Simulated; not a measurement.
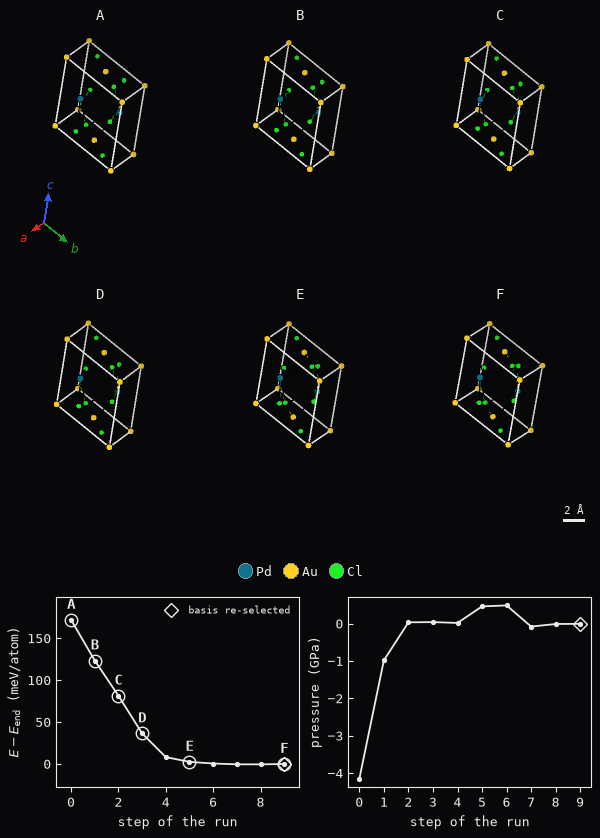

Frames of a relaxation of solid PdAuCl3 (built on the SrTiO3-140 type type), marked on the history of the run. The picture is a ball-and-stick view of the cell of the calculation, seen slightly off an axis.

Level of theory: DFT, PBEsol, plane waves, PAW.

Input
```yaml
crystal:
  lattice:
    - [-3.55677203, 3.55677203, 5.05290672]
    - [3.55677203, -3.55677203, 5.05290672]
    - [3.55677203, 3.55677203, -5.05290672]
  atoms:
    - { symbol: Pd, position: [0.75, 0.25, 0.5] }
    - { symbol: Pd, position: [0.25, 0.75, 0.5] }
    - { symbol: Au, position: [0.0, 0.0, 0.0] }
    - { symbol: Au, position: [0.5, 0.5, 0.0] }
    - { symbol: Cl, position: [0.77095745, 0.27095745, 0.0419149] }
    - { symbol: Cl, position: [0.27095745, 0.22904255, 0.5] }
    - { symbol: Cl, position: [0.72904255, 0.77095745, 0.5] }
    - { symbol: Cl, position: [0.22904255, 0.72904255, 0.9580851] }
    - { symbol: Cl, position: [0.75, 0.75, 0.0] }
    - { symbol: Cl, position: [0.25, 0.25, 0.0] }
kpoints:
  mp_grid: { grid: [4, 4, 4] }
hamiltonian:
  xc: pbesol
scf:
  occupations: { method: fermi_dirac, width: 0.03 }
relax:
  f_tol: 0.01
  cell: {}
  max_steps: 120
```

Launched with:
```bash
dft run input.yaml --threads 4 --pin off --max-ram 4608MiB --backend cpu --events-out ev --progress --plain --runs-dir out
```

Describe the path.

The largest moves relative to the cell, 0.73 Å, are those of Cl5, Cl6, Cl7 and Cl8. Cl7 goes along [−1 1 0]. Pd and Au stay in place. Cell: a = b = c 7.130 → 6.711 Å (−5.9 %), α 120.2° → 118.4°, β 120.2° → 118.4°, γ 89.7° → 92.7°. Volume −14.6 %. Near-neighbour distances that change, for instance: Pd1–Cl5 3.419 → 2.758 Å, Pd1–Cl5 (another image) 3.717 → 4.079 Å, Au3–Cl10 2.526 → 2.316 Å, Pd1–Cl10 3.557 → 3.434 Å. Bond angles that change, for instance: Au3–Cl8–Au4 170.4° → 138.1°. The space group stays I4/mcm (No. 140). The energy falls by 172 meV per atom in 8 accepted moves (9 points after the start). The largest force component goes from 0.14 to 0.0011 eV/Å. The pressure goes from −4.15 to 0.00 GPa. The SCF was repeated once at an unchanged geometry on a basis and grid sized afresh for the cell, which shifted the energy by 0.4 meV per atom at most. Energy changes below include the shifts from bases selected anew. From step 0 to 1: Cl atoms move most (0.10 Å), volume −8.4 %, energy −48.6 meV per atom. From step 1 to 2: Cl atoms move most (0.19 Å), volume −4.0 %, energy −42.0 meV per atom. From step 2 to 3: Cl atoms move most (0.18 Å), volume −2.5 %, energy −45.0 meV per atom. From step 3 to 5: Cl atoms move most (0.24 Å), volume −2.1 %, energy −33.9 meV per atom. From step 5 to 9: volume +1.8 %, energy −2.6 meV per atom.

| step | E − E(0), meV/atom | largest force component, eV/Å | pressure, GPa | volume, Å³/atom | note |
| --- | --- | --- | --- | --- | --- |
| 0 | 0.00 | 0.1426 | -4.15 | 25.569 |  |
| 1 | -48.57 | 0.2926 | -0.98 | 23.428 |  |
| 2 | -90.60 | 0.4316 | 0.04 | 22.491 |  |
| 3 | -135.65 | 0.3979 | 0.04 | 21.921 |  |
| 4 | -163.92 | 0.0514 | 0.02 | 21.522 |  |
| 5 | -169.58 | 0.0813 | 0.46 | 21.453 |  |
| 6 | -171.57 | 0.0395 | 0.49 | 21.813 |  |
| 7 | -172.55 | 0.0066 | -0.08 | 21.882 |  |
| 8 | -172.56 | 0.0011 | -0.01 | 21.847 |  |
| 9 | -172.14 | 0.0011 | 0.00 | 21.847 | same geometry, new basis |

Time and hardware: the PBEsol relaxation behind this (10 atoms in its input) needed 17 s on 4 threads of Intel Xeon 6975P-C (Granite Rapids), with a peak memory of 0.88 GiB. The host was shared, and the program was a development build.
